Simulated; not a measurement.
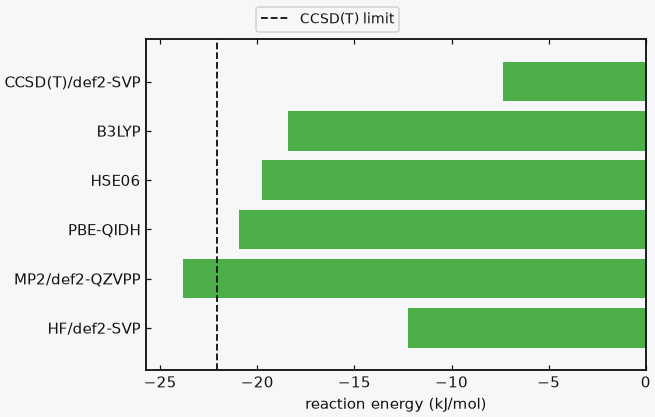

Electronic reaction energy of C₂H₄FI (FCCI) + SiH₄ ([SiH4]) → CH₅ISi ([SiH3]CI) + CH₃F (CF) (SMILES in brackets) at several levels (functionals in def2-TZVPP unless a basis is named), isolated molecules at PBE0-D4 triple-zeta geometries, minima by their frequencies, no zero-point or thermal terms. The line is frozen-core CCSD(T) at the basis limit (MP2 extrapolated from triple and quadruple zeta, plus CCSD(T) less MP2 in a smaller set). PBE-QIDH holds a correlation term that converges slowly with the basis, so part of the distance to the limit is basis error. No dispersion term is added to PBE-QIDH. The distance of CCSD(T)/def2-SVP, MP2/def2-QZVPP and HF/def2-SVP to the limit includes basis error. Core potentials past Kr.

**What range do the values span, the line included?**

From −23.8 kJ/mol (MP2/def2-QZVPP) to −7.3 kJ/mol (CCSD(T)/def2-SVP).

**Give the values.**

```
           level  kJ/mol  less CCSD(T) limit
CCSD(T)/def2-SVP    −7.3                14.7
           B3LYP   −18.4                 3.6
           HSE06   −19.8                 2.3
        PBE-QIDH   −20.9                 1.1
  MP2/def2-QZVPP   −23.8                −1.8
     HF/def2-SVP   −12.3                 9.8
   CCSD(T) limit   −22.1                 0.0
```

Note: outer-core shells are correlated without core-valence functions, which makes the correlated values less sure; spin-orbit coupling is left out, and with I it can shift these values; one conformer of each flexible molecule.
